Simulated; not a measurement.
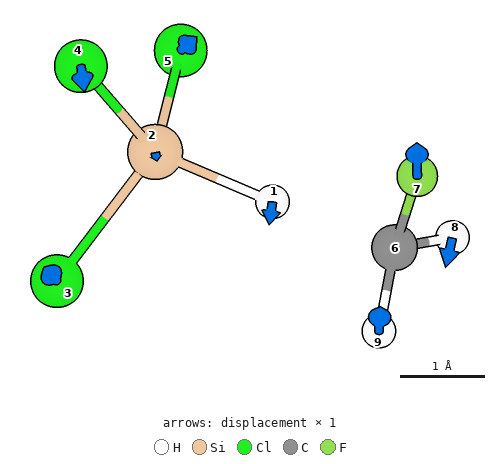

A constrained relaxation of CH3Cl3FSi (multiplicity 2). The starting structure is drawn; blue arrows show the displacements, at their true length. The two geometries are superimposed by the best rigid fit.

A ball-and-stick model, seen from a free direction.

The reaction that was planned forms H1–C6 and breaks H1–Si2 (atoms numbered from 1 in input order).

All numbers below come from an electronic-structure code, UKS PBE0-D4/def2-SVP. (held fixed: the distance between atoms 1 (H) and 6 (C), the distance between atoms 1 (H) and 2 (Si), counting from 1; force threshold 0.04 eV/Å; at most 150 steps)

**What did the optimiser do to the structure, and how much energy did it gain?**

The atom that moves furthest after the best rigid fit is F7 (0.67 Å). By element the largest moves are F 0.67 Å, H 0.54 Å, Cl 0.42 Å, Si 0.12 Å, C 0.05 Å. Near-neighbour distances that change, for instance: Si2–Cl4 2.012 → 2.054 Å, Si2–Cl5 2.017 → 2.054 Å, Si2–Cl3 2.019 → 2.056 Å, C6–F7 1.348 → 1.330 Å. Among the angles between lasting bonds that change: H1–Si2–Cl3 107.9° → 112.4°, F7–C6–H8 111.5° → 114.0°. The energy falls by 0.096 eV in 17 accepted moves (19 points after the start). The largest force component left free by the constraints goes from 1.3 to 0.0027 eV/Å. The line search rejected the trial steps at points 10, 15 of the run, counted from 0. The forces were under the threshold at step 3 (counted from 0), but the run went on from there. The run took of the order of 3 core-minutes on a shared host.

Hardware: 5 threads of AMD EPYC 7R13. The machine was shared, and the program was a development build.
